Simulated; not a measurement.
**AlN (model cell, started as CsCl type): following an unstable mode**

Which phase does AlN (model cell, started as CsCl type) fall into along its unstable mode, and how much energy does it gain?

Calculated with an electronic-structure code; DFT LDA, scalar-relativistic, plane waves, PAW; PAW set soft_1.

The structure was built from a prototype and need not be the compound's stable phase.

## 1. The structure

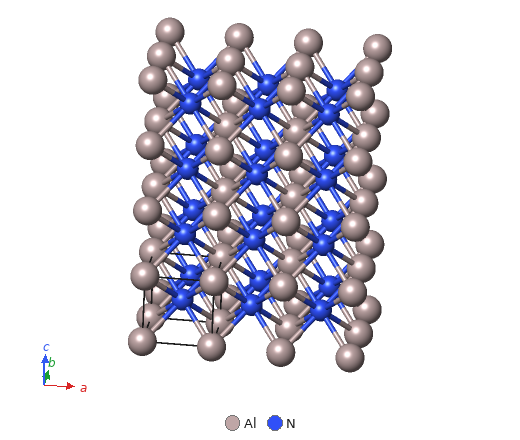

The starting structure, seen slightly off an axis (aluminium light grey, nitrogen blue). 3×2×4 cells are drawn. Some periodic images of atoms are drawn too.

## 2. The dispersion

The cell comes from relaxations at this level that are not shown. Stability and thermal properties need the whole zone. Linear response on a 4×4×4 q mesh gives force constants as far as a supercell of that size would.

input.yaml

```yaml
crystal:
  lattice:
    - [2.569778269, 0.0, 0.0]
    - [0.0, 2.569778269, 0.0]
    - [0.0, 0.0, 2.569778269]
  atoms:
    - { symbol: Al, position: [0.0, 0.0, 0.0] }
    - { symbol: "N", position: [0.5, 0.5, 0.5] }
kpoints:
  mp_grid: { grid: [16, 16, 16] }
hamiltonian:
  xc: lda
  pseudopotentials: { kind: paw, paw: { folder: soft_1 }, xc_functional: pbe }
scf:
  occupations: { method: methfessel_paxton, width: 0.2 }
output:
  eigenvalues: true
phonons:
  method: dfpt
  qmesh: [4, 4, 4]
  temperatures: { t_max: 1000, t_step: 50 }
  qpath:
    path:
      - [[0.0, 0.0, 0.0], [0.0, 0.5, 0.0], [0.5, 0.5, 0.0], [0.0, 0.0, 0.0], [0.5, 0.5, 0.5], [0.0, 0.5, 0.0]]
      - [[0.5, 0.5, 0.5], [0.5, 0.5, 0.0]]
    npoints: 10
```

Started as:

```bash
> dft run input.yaml --threads 4 --pin off --max-ram 10240MiB --backend cpu --events-out ev --progress --plain --runs-dir out
```

Numbers of over 12 decimals in the logs are rounded to 6 here.

The program printed:

```text
Engine: dft, aarch64-unknown-linux-gnu
Pseudopotentials: kind: paw
Pseudopotential: Al, paw, valence charge 3, recommended cutoff 420 eV (normal), soft_1/Al.paw
Pseudopotential: N, paw, valence charge 5, recommended cutoff 420 eV (normal), soft_1/N.paw
Functional definition: SPW92
  exchange = slater_x
  correlation = pw_c
Crystal: 2 atoms, lattice volume = 16.970 Å³
Basis set: ecut = 420 eV, 341 PW (Γ), exchange–correlation on 36×36×36 points (8 copies of the dense FFT grid, shifted against one another)
Bands: 8, of which v1, the nominal top of the filled ones, is band 4 counted from 1 (3 counted from 0)
Symmetry: 48 space group operations
k-points: 165 of 4096
Non-local potential: Al, projectors of the file, l = 0: 2, l = 1: 2, l = 2: 1
Non-local potential: N, projectors of the file, l = 0: 2, l = 1: 2, l = 2: 1
PAW form: soft (Blöchl's): semilocal exchange-correlation on the pseudo side does not see the compensation charge
PAW frozen core: Al, regenerated for the run's functional, and the local potential with it (the file was generated under x = pbe(κ = 0.804, μ = 0.219515), c = pbe(β = 0.066725))
PAW frozen core: N, regenerated for the run's functional, and the local potential with it (the file was generated under x = pbe(κ = 0.804, μ = 0.219515), c = pbe(β = 0.066725))
PAW one-centre angular grid: Al, 110 points (default); XC on 64 Gauss nodes
PAW one-centre angular grid: N, 110 points (default); XC on 64 Gauss nodes
Initial density: superposition of atomic densities (chi_scale 0.1, normalization cell, long waves kept (reshape's long-wave potential 0.00 eV rms))
Initial wavefunctions: pseudopotential atomic-orbital guess
Functional: x = slater, c = lda
SCF iter   1: F=—  HF=-887.349383 eV  |F-HF|=—  |Δ(HF+E_count)|=         —  Δρ=1.17e-1  dr2=3.03e0  ethr=3.10e-3  ⟨swp⟩=4.9  Hψ=8860  notcnv=0
preconditioner: auto → none  [metal: Δε(μ)=0.074 eV  Ē_g=15.685 eV  σ=0.200 eV  W_gap=0.30  n_scr=0 (ndim 8)  ℏωp=25.5 eV  f_vac=0.000  D(μ)=0.05/eV (n_scr^D=0)]
SCF iter   2: F=—  HF=-886.531165 eV  |F-HF|=—  |Δ(HF+E_count)|=   8.18e-1  S|Δr|=    0.00e0  Δρ=3.43e-2  dr2=2.67e-1  ethr=3.10e-3  ⟨swp⟩=2.6  Hψ=3753  notcnv=0
SCF iter   3: F=—  HF=-886.444712 eV  |F-HF|=—  |Δ(HF+E_count)|=   8.65e-2  S|Δr|=    0.00e0  Δρ=5.68e-3  dr2=2.20e-3  ethr=3.10e-3  ⟨swp⟩=2.6  Hψ=2236  notcnv=0
SCF iter   4: F=—  HF=-886.443983 eV  |F-HF|=—  |Δ(HF+E_count)|=   7.29e-4  S|Δr|=    0.00e0  Δρ=7.28e-4  dr2=1.03e-4  ethr=2.74e-5  ⟨swp⟩=2.3  Hψ=2228  notcnv=0
SCF iter   5: F=—  HF=-886.443962 eV  |F-HF|=—  |Δ(HF+E_count)|=   2.11e-5  S|Δr|=    0.00e0  Δρ=1.63e-4  dr2=5.93e-6  ethr=1.28e-6  ⟨swp⟩=2.2  Hψ=1791  notcnv=0
SCF iter   6: F=—  HF=-886.443961 eV  |F-HF|=—  |Δ(HF+E_count)|=   1.49e-6  S|Δr|=    0.00e0  Δρ=3.86e-6  dr2=1.46e-9  ethr=7.41e-8  ⟨swp⟩=1.7  Hψ=1620  notcnv=0
SCF iter   7: F=—  HF=-886.443960 eV  |F-HF|=—  |Δ(HF+E_count)|=   1.92e-7  S|Δr|=    0.00e0  Δρ=1.32e-6  dr2=3.55e-10  ethr=1.82e-11  ⟨swp⟩=2.4  Hψ=1932  notcnv=0
SCF iter   8: F=-886.443960 eV  HF=-886.443960 eV  |F-HF|=3.52e-12  |Δ(HF+E_count)|=  8.56e-11  S|Δr|=    0.00e0  Δρ=1.79e-7  dr2=4.21e-12  ethr=1.00e-12  ⟨swp⟩=3.8  Hψ=5191  notcnv=0
the search or the solves at the SCF's close seem to have found levels that the self-consistency loop had missed (the run counts 1). By its estimate they hold under 1e-12 electrons; where the run keeps them, the occupations were computed again with them
SCF 1 converged in 8 iterations: F = -886.443960 eV  dr2 = 4.21e-12
  greatest PAW one-centre occupation: 0.801 electrons in one spin orbital (limit 2), on the N atom at site 1 (counted from 0), in its partial waves of l = 0
Initial density: read from a saved state, or passed on in memory by an earlier SCF of this step, an earlier step, the calling program or the single point that the run made first
iter 1 solved again at ethr=1.74e-7 eV; its pass at ethr=3.10e-3 eV (dr2=1.40e-5 eV) is discarded
SCF iter   1: F=—  HF=-886.443960 eV  |F-HF|=—  |Δ(HF+E_count)|=         —  Δρ=2.49e-7  dr2=6.08e-12  ethr=1.74e-7  ⟨swp⟩=2.2  Hψ=12355  notcnv=0
eigensolver tolerance schedule: the retry pair's looser diagonalisation over-reported the residual by 2294318.32 of it (diagonalisation noise at an unbounded share of the residual, at the tolerance the schedule requests for it); recorded, not acted on — ethr = c·dr2/N_el stays at c = 1.0e-1
preconditioner: auto → none  [metal: Δε(μ)=0.031 eV  Ē_g=14.819 eV  σ=0.200 eV  W_gap=0.13  n_scr=0 (ndim 8)  ℏωp=25.5 eV  f_vac=0.000  D(μ)=0.53/eV (n_scr^D=0)]
SCF iter   2: F=—  HF=-886.443960 eV  |F-HF|=—  |Δ(HF+E_count)|=   1.18e-7  S|Δr|=    0.00e0  Δρ=1.23e-7  dr2=1.30e-12  ethr=1.00e-12  ⟨swp⟩=4.9  Hψ=5663  notcnv=0
SCF iter   3: F=-886.443960 eV  HF=-886.443960 eV  |F-HF|=4.55e-13  |Δ(HF+E_count)|=  2.27e-13  S|Δr|=    0.00e0  Δρ=7.03e-8  dr2=3.63e-13  ethr=1.00e-12  ⟨swp⟩=1.0  Hψ=3307  notcnv=0
SCF 2 converged in 3 iterations: F = -886.443960 eV  dr2 = 3.63e-13
phonons: the bands overlap, so this run is a metal and interpolates without the dipole-dipole term. If the crystal is really an insulator or semiconductor, its LO-TO splitting is missing
NSCF: frozen V_eff on 165 k-points
NSCF: frozen V_eff on 405 k-points
DFPT response loops at q = (0, 0, 0) (fractional): preconditioner auto → Kerker (q_TF=auto, 2.407 Å⁻¹) (partly filled bands, converged f_vac=0.000); β = 1.00, the filter's whole step (`scf.mixing.beta` (0.50) is not read by the response loops under this deck's `scf.mixing.preconditioner`; to damp them name `kerker` or `kerker_dos`, under which they read `scf.mixing.beta`, and type it under 1.00, their step now; both keys bind the ground state too); Broyden in place of MSR1
NSCF: frozen V_eff on 2592 k-points
DFPT response loops at q = (0, 0, 0.25) (fractional): mixed as the last ones told, above
NSCF: frozen V_eff on 1458 k-points
DFPT response loops at q = (0, 0, -0.5) (fractional): mixed as the last ones told, above
NSCF: frozen V_eff on 4608 k-points
DFPT response loops at q = (0, 0.25, 0.25) (fractional): mixed as the last ones told, above
NSCF: frozen V_eff on 2592 k-points
DFPT response loops at q = (0, 0.25, -0.5) (fractional): mixed as the last ones told, above
NSCF: frozen V_eff on 1458 k-points
DFPT response loops at q = (0, -0.5, -0.5) (fractional): mixed as the last ones told, above
NSCF: frozen V_eff on 4352 k-points
DFPT response loops at q = (0.25, 0.25, 0.25) (fractional): mixed as the last ones told, above
NSCF: frozen V_eff on 4608 k-points
DFPT response loops at q = (0.25, 0.25, -0.5) (fractional): mixed as the last ones told, above
NSCF: frozen V_eff on 2592 k-points
DFPT response loops at q = (0.25, -0.5, -0.5) (fractional): mixed as the last ones told, above
NSCF: frozen V_eff on 810 k-points
DFPT response loops at q = (-0.5, -0.5, -0.5) (fractional): mixed as the last ones told, above
SCF converged after 8 iterations
Stability not checked: this state was not tested for a lower state beside it, because cold or Methfessel-Paxton smearing, or corrected tetrahedra, fill the levels in a way that the test cannot read (fill_not_monotonic; see scf.lower_state_search)
Free energy (F): -886.443960 eV
Harris-Foulkes:  -886.443960 eV  (|F-HF|=3.52e-12)
Internal energy: -886.443838 eV  (E = F + TS)
E sigma→0 (E₀):  -886.443930 eV
Entropy (-TS):   -0.000122 eV (-0.061 meV/atom)
Fermi energy:    12.290005 eV
--- Per-component energies (eV) ---
  E_band       = 41.111890
  E_kinetic    = 156.298934
  E_local      = -149.390442  (includes V_loc(G=0)·N_el)
  E_nonlocal   = 46.089765
  E_hartree    = 59.897293
  E_xc         = -98.468374
  E_vxc        = -107.404762  (∫ρ·V_xc dr)
  E_paw        = -563.325882  (= ΣΔE_a)
  E_vpaw       = -24.277022  (= ΣTr[D̂ρ^β])
  E_aug_tail   = 0.000858  (compensation charges beyond the density's cutoff)
  E_ewald      = -337.681752
  E_core_change = 0.135761  (= ΣΔE_core)
  E_smearing   = -0.000122  (= −TS)
  E_closure    = 0.000000  (closes the sum)
  Σ components = -886.443960   (vs F -886.443960, Δ=0.00e0)
--- Band table (eV; the first three rows and the last of 165) ---
  k-point 0: bands = ["-6.2508", "10.7122", "10.7122", "10.7122", "13.7332", "18.4979", "18.4979", "28.4071"]
  k-point 1: bands = ["-6.1822", "10.0652", "10.7472", "10.7472", "14.0731", "18.5794", "18.8300", "28.2654"]
  k-point 2: bands = ["-5.9785", "8.7061", "10.8488", "10.8488", "14.6358", "18.8226", "19.6366", "27.8481"]
  k-point 164: bands = ["0.7509", "7.1409", "7.1409", "7.1409", "13.7655", "13.7655", "13.7655", "20.2302"]
--- Phonons (Γ-DFPT): 2 representative perturbations + reference (Σ response iterations 6) ---
  ASR residual: 1.478e-4 → 0.000e0 eV/Å²; symmetrization residual: 1.097e-6 eV/Å²
  ASR residual per site (eV/Å²): 1.01e-5 1.48e-4
  Γ frequencies (cm⁻¹): -269.76 -269.76 -269.76 0.00 0.00 0.00
--- Phonons (arbitrary-q DFPT): 10 irreducible q on the 4×4×4 mesh ---
  q = [0.0000, 0.0000, 0.0000] (star 1, of the zone-centre solve; hermiticity 8.89e-7, symmetrization 1.14e-13): -269.76 -269.76 -269.76 -0.00 -0.00 0.00
  q = [0.0000, 0.0000, 0.2500] (star 6, 4 solved perturbations in 4032 linear systems a pass and spin channel, the states on 1296 of 4096 k-point pairs; hermiticity 2.26e-7, symmetrization 1.44e-14): -387.43 -387.43 -164.70 -164.70 327.20 431.51
  q = [0.0000, 0.0000, -0.5000] (star 3, 4 solved perturbations in 2268 linear systems a pass and spin channel, the states on 729 of 4096 k-point pairs; hermiticity 1.23e-14, symmetrization 1.62e-14): -561.61 -561.61 -221.76 -221.76 479.32 593.35
  q = [0.0000, 0.2500, 0.2500] (star 12, 4 solved perturbations in 7056 linear systems a pass and spin channel, the states on 2304 of 4096 k-point pairs; hermiticity 8.75e-8, symmetrization 1.71e-15): -496.89 -196.01 167.17 252.84 412.93 435.20
  q = [0.0000, 0.2500, -0.5000] (star 12, 6 solved perturbations on 1296 of 4096 k-point pairs; hermiticity 8.57e-8, symmetrization 1.18e-15): -706.87 -224.79 -151.99 207.11 507.49 559.21
  q = [0.0000, -0.5000, -0.5000] (star 3, 4 solved perturbations in 2268 linear systems a pass and spin channel, the states on 729 of 4096 k-point pairs; hermiticity 2.69e-8, symmetrization 4.95e-16): -1119.95 -233.90 316.76 316.76 519.83 519.83
  q = [0.2500, 0.2500, 0.2500] (star 8, 2 solved perturbations on 2176 of 4096 k-point pairs; hermiticity 9.21e-8, symmetrization 8.68e-15): -139.97 -62.48 -62.48 341.75 341.75 478.69
  q = [0.2500, 0.2500, -0.5000] (star 12, 4 solved perturbations in 7056 linear systems a pass and spin channel, the states on 2304 of 4096 k-point pairs; hermiticity 6.81e-8, symmetrization 9.48e-15): -366.84 -319.49 181.48 194.77 480.64 518.07
  q = [0.2500, -0.5000, -0.5000] (star 6, 4 solved perturbations in 4032 linear systems a pass and spin channel, the states on 1296 of 4096 k-point pairs; hermiticity 9.64e-8, symmetrization 1.11e-14): -522.55 198.90 276.42 276.42 470.28 470.28
  q = [-0.5000, -0.5000, -0.5000] (star 1, 2 solved perturbations on 405 of 4096 k-point pairs; hermiticity 7.14e-14, symmetrization 1.24e-13): 246.11 246.11 246.11 368.90 368.90 368.90
  sum rule: each row above includes the acoustic sum rule's correction from the zone centre's row sums; it moved no ω² by more than (1.69 cm⁻¹)²
  mesh force constants: q→R imaginary residual 2.93e-18; ASR residual 1.478e-4 → 0.000e0 eV/Å²; symmetrization residual 6.217e-15 eV/Å²
  interpolated dispersion: 62 rows × 6 modes
  density of states and harmonic sums: on the 24×24×24 q-mesh, interpolated from the force constants of a 4×4×4 supercell (no non-analytic term)
  largest difference from the sums on the solved wave vectors: F 3.41e-2 eV, S 4.40e-5 and C_V 1.33e-5 eV/K
  zero-point energy: 0.078294 eV/cell   skipped modes (ω ≤ 0): 1107, of them read as no rigid motion or as one in doubt: 1104 (2.416e0 modes/cell left out, lowest -1119.95 cm⁻¹)   left out of the sums: 4.03e-1 of the cell's modes: C_V's classical limit lies that fraction below 3 k_B per atom; for a crystal, a wire or a layer, F and S can be off by more, and a phonons.interpolated_qmesh denser along its periods is the remedy for the sampling
```

Wall time 97 s (4 threads of Arm Neoverse V1, shared host); peak memory 0.99 GiB; 6.2 min of CPU time.

The column dr2 measures how far the density is from self-consistency, as an energy; F and HF (Harris–Foulkes) agree once it is small.

Numbers from this step:

- volume per atom: 8.485 Å³
- gap on the k-mesh: 0 eV
- sum-rule residual before enforcement: 1.48e-4 eV/Å²
- lowest frequency on the path: -1120 cm⁻¹
- point group: m-3m
- highest frequency on the path or at a solved wavevector: 593.4 cm⁻¹
- highest optical mode at the zone centre (no LO-TO term): -269.8 cm⁻¹
- lowest optical zone-centre mode: -269.8 cm⁻¹
- lowest mode on the q mesh (acoustic modes at Γ apart): -1120 cm⁻¹

Frequencies (cm⁻¹) solved at each irreducible wavevector; negative means imaginary. Frequencies by wavevector, by row:

| q in reciprocal lattice units | star | mode 1 | mode 2 | mode 3 | mode 4 | mode 5 | mode 6 |
| --- | --- | --- | --- | --- | --- | --- | --- |
| 0 0 0 | 1 | -269.8 | -269.8 | -269.8 | 0 | 0 | 0 |
| 0 0 0.25 | 6 | -387.4 | -387.4 | -164.7 | -164.7 | 327.2 | 431.5 |
| 0 0 -0.5 | 3 | -561.6 | -561.6 | -221.8 | -221.8 | 479.3 | 593.4 |
| 0 0.25 0.25 | 12 | -496.9 | -196 | 167.2 | 252.8 | 412.9 | 435.2 |
| 0 0.25 -0.5 | 12 | -706.9 | -224.8 | -152 | 207.1 | 507.5 | 559.2 |
| 0 -0.5 -0.5 | 3 | -1120 | -233.9 | 316.8 | 316.8 | 519.8 | 519.8 |
| 0.25 0.25 0.25 | 8 | -140 | -62.5 | -62.5 | 341.8 | 341.8 | 478.7 |
| 0.25 0.25 -0.5 | 12 | -366.8 | -319.5 | 181.5 | 194.8 | 480.6 | 518.1 |
| 0.25 -0.5 -0.5 | 6 | -522.5 | 198.9 | 276.4 | 276.4 | 470.3 | 470.3 |
| -0.5 -0.5 -0.5 | 1 | 246.1 | 246.1 | 246.1 | 368.9 | 368.9 | 368.9 |

Interpolated from a 4×4×4 q mesh. Phonon branches along the path, in cm⁻¹:

| point | branch 1 | branch 2 | branch 3 | branch 4 | branch 5 | branch 6 |
| --- | --- | --- | --- | --- | --- | --- |
| Γ | -270 | -270 | -270 | 0 | 0 | 0 |
| X | -562 | -562 | -222 | -222 | 479 | 593 |
| M | -1120 | -234 | 317 | 317 | 520 | 520 |
| Γ | -270 | -270 | -270 | 0 | 0 | 0 |
| R | 246 | 246 | 246 | 369 | 369 | 369 |
| X | -562 | -562 | -222 | -222 | 479 | 593 |
| jump to R | 246 | 246 | 246 | 369 | 369 | 369 |
| M | -1120 | -234 | 317 | 317 | 520 | 520 |

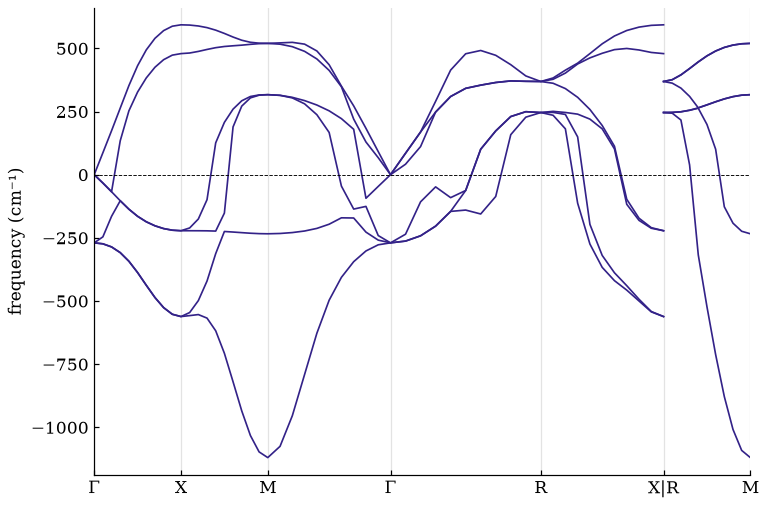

Phonon branches along the path.

Symmetry leaves 10 wavevectors to solve. The lowest mode among them, the acoustic zeros apart, lies at q = (0, -0.5, -0.5) and is imaginary, 1120.0i cm⁻¹, so the energy falls along it.

## 3. The mode frozen in, largest atomic shift 0 Å

The mode followed lies at q = (0, 0.25, -0.5) with frequency 706.9i cm⁻¹, one of the unstable modes though not the softest. At small amplitude the distorted cell has space group no. 67 by a symmetry search on the positions. The undistorted cell that holds it gives the zero of energy on the same k mesh.

System of this step: AlN (model cell, started as CsCl type). The structure is cubic, space group Pm-3m (No. 221). The conventional cell has a = 2.570 Å, b = 2.570 Å, c = 2.570 Å, α = 90.00°, β = 90.00°, γ = 90.00°. Nearest to Al lie 8 N at 2.23 Å. N has 8 Al at 2.23 Å nearest. Farther neighbours and most contacts between anions are not listed.

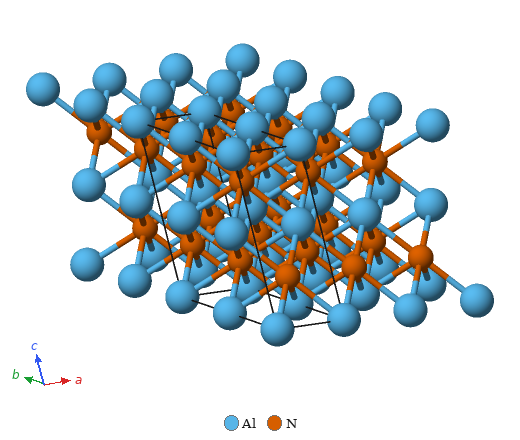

The cell of this step (aluminium blue, nitrogen orange). 3×2×1 cells are drawn. Some periodic images of atoms are drawn too.

input.yaml, the sections that differ from step 2:

```yaml
crystal:
  lattice:
    - [-2.569778269, 0.0, 0.0]
    - [0.0, 0.0, -5.139556538]
    - [0.0, -5.139556538, -2.569778269]
  atoms:
    - { symbol: Al, position: [0.0, 0.75, 0.5] }
    - { symbol: Al, position: [0.0, 0.25, 0.5] }
    - { symbol: Al, position: [0.0, 0.5, 0.0] }
    - { symbol: Al, position: [0.0, 0.0, 0.0] }
    - { symbol: "N", position: [0.5, 0.625, 0.25] }
    - { symbol: "N", position: [0.5, 0.125, 0.25] }
    - { symbol: "N", position: [0.5, 0.375, 0.75] }
    - { symbol: "N", position: [0.5, 0.875, 0.75] }
kpoints:
  mp_grid: { grid: [14, 8, 8] }
output:
  forces: true
  stress: true
  eigenvalues: true
# hamiltonian, scf: as in step 2
# phonons: removed
```

The program printed:

```text
[...]
Crystal: 8 atoms, lattice volume = 67.881 Å³
Basis set: ecut = 420 eV, 1361 PW (Γ)
Bands: 24, of which v1, the nominal top of the filled ones, is band 16 counted from 1 (15 counted from 0)
Symmetry: 32 space group operations
[...]
k-points: 168 of 896
[...]
k-point 0: bands = [... 12 lower, 11.7796, 11.7799, 12.2860, 12.2860, 13.7325, 14.8945, 14.8945, 17.3662, ... 4 higher]
  k-point 1: bands = [... 12 lower, 11.7319, 11.7321, 12.0844, 12.4998, 13.3593, 14.0722, 16.5767, 17.1759, ... 4 higher]
  k-point 2: bands = [... 12 lower, 11.5992, 11.5995, 11.9214, 12.0650, 12.6914, 14.6346, 16.7319, 18.2836, ... 4 higher]
  k-point 167: bands = [... 12 lower, 9.0411, 9.0411, 9.8471, 11.9568, 12.2876, 14.8912, 15.6694, 15.6694, ... 4 higher]
[key lines of the parts left out:]
SCF converged after 7 iterations
Free energy (F): -3545.781644 eV
Fermi energy:    12.282042 eV
P = ⅓ Tr σ = 0.0092 GPa (0.092 kbar)
```

It took 4.5 s on 4 threads; peak memory 0.47 GiB.

Numbers from this step:

* pressure: 0.009203 GPa
* energy from the undistorted cell: 0 meV/atom

The run ends at a pressure of 0.01 GPa.

## 4. The mode frozen in, largest atomic shift 0.6 Å

The atoms are moved along the unstable eigenvector, the largest shift by 0.6 Å, with the cell fixed.

input.yaml, the sections that differ from step 3:

```yaml
crystal:
  lattice:
    - [-2.569778269, 0.0, 0.0]
    - [0.0, 0.0, -5.139556538]
    - [0.0, -5.139556538, -2.569778269]
  atoms:
    - { symbol: Al, position: [0.0, 0.75, 0.5] }
    - { symbol: Al, position: [0.0, 0.25, 0.5] }
    - { symbol: Al, position: [0.0, 0.5, 0.0] }
    - { symbol: Al, position: [0.0, 0.0, 0.0] }
    - { symbol: "N", position: [0.2665168208, 0.625, 0.25] }
    - { symbol: "N", position: [0.7334831792, 0.125, 0.25] }
    - { symbol: "N", position: [0.7334831792, 0.375, 0.75] }
    - { symbol: "N", position: [0.2665168208, 0.875, 0.75] }
# kpoints, hamiltonian, scf, output: as in step 3
```

The program printed:

```text
[...]
Crystal: 8 atoms, lattice volume = 67.881 Å³
Basis set: ecut = 420 eV, 1361 PW (Γ)
Bands: 24, of which v1, the nominal top of the filled ones, is band 16 counted from 1 (15 counted from 0)
Symmetry: 8 space group operations
[...]
k-points: 168 of 896
[...]
k-point 0: bands = [... 12 lower, 10.5053, 12.0338, 12.3780, 12.3833, 13.8465, 14.2959, 14.3933, 18.0429, ... 4 higher]
  k-point 1: bands = [... 12 lower, 10.6131, 11.9697, 12.2431, 12.5238, 13.0179, 14.1114, 15.7499, 17.5009, ... 4 higher]
  k-point 2: bands = [... 12 lower, 10.7872, 11.7930, 11.8870, 12.1300, 12.6492, 14.6258, 16.8770, 17.0963, ... 4 higher]
  k-point 167: bands = [... 12 lower, 8.6983, 8.7571, 9.5577, 9.5834, 13.2578, 13.3513, 14.3596, 15.2762, ... 4 higher]
[key lines of the parts left out:]
SCF converged after 8 iterations
Free energy (F): -3550.198981 eV
Fermi energy:    12.237482 eV
P = ⅓ Tr σ = 13.6810 GPa (136.810 kbar)
```

Elapsed: 4.7 s, on 4 threads; peak memory 0.47 GiB.

This step gave:

```
pressure                         : 13.68 GPa
energy from the undistorted cell : -552.1 meV/atom
```

The energy, extrapolated to zero smearing, is -552.14 meV/atom against the undistorted cell.

The run ends at a pressure of 13.68 GPa, with forces up to 0.77 eV/Å.

(Continued in part 2 of 3.)

[Logs are printed without paths, hosts, clocks, repeated set-up lines and the standing remarks that a program may print on its own settings, such as how far it seeks lower states.]

[Hosts, paths, dates, database ids (printed as entryN), source tags and the programs' standing remarks are cut or masked in the printed files.]
